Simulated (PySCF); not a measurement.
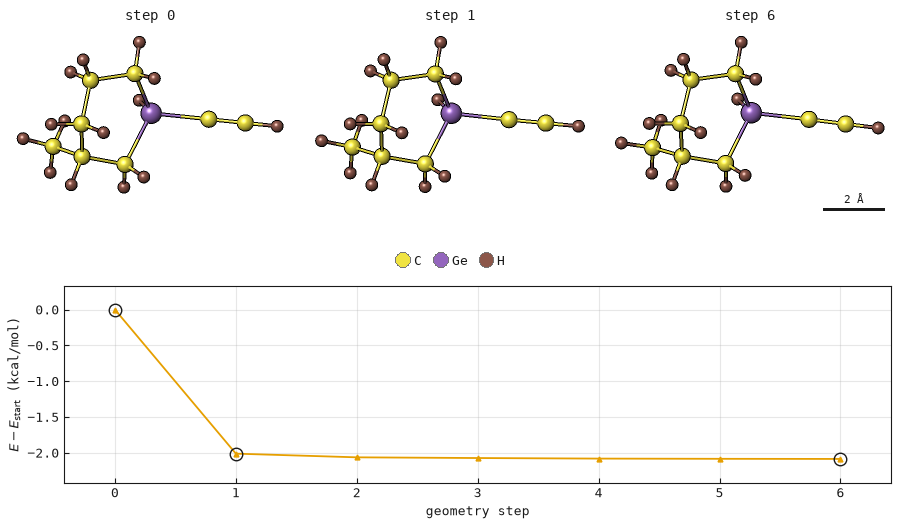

Frames of a relaxation of C8H14Ge, marked on the history of the run. A ball-and-stick model, seen at a tilt.

The start comes from GFN2-xTB.

These are results of PBE0-D3(BJ)/def2-SVP geometry optimisation, gas phase (PySCF), not measurements. 

> Describe the path.

The largest move after the best rigid fit is that of an H atom, 0.15 Å. By element the largest moves are H 0.15 Å, C 0.05 Å, Ge 0.03 Å. Near-neighbour distances that change, for instance: Ge–H 1.515 → 1.542 Å, C–Ge 1.979 → 1.957 Å, C–H 1.053 → 1.076 Å, C–C 1.203 → 1.217 Å. The energy falls by 2.08 kcal/mol in 6 geometry steps. The run took 4.8 min on 1 thread of Intel(R) Xeon(R) Platinum 8375C CPU @ 2.90GHz, on a shared host. From step 0 to 1: an H atom moves most (0.09 Å), energy −2.01 kcal/mol. From step 1 to 6: an H atom moves most (0.09 Å), energy −0.07 kcal/mol.
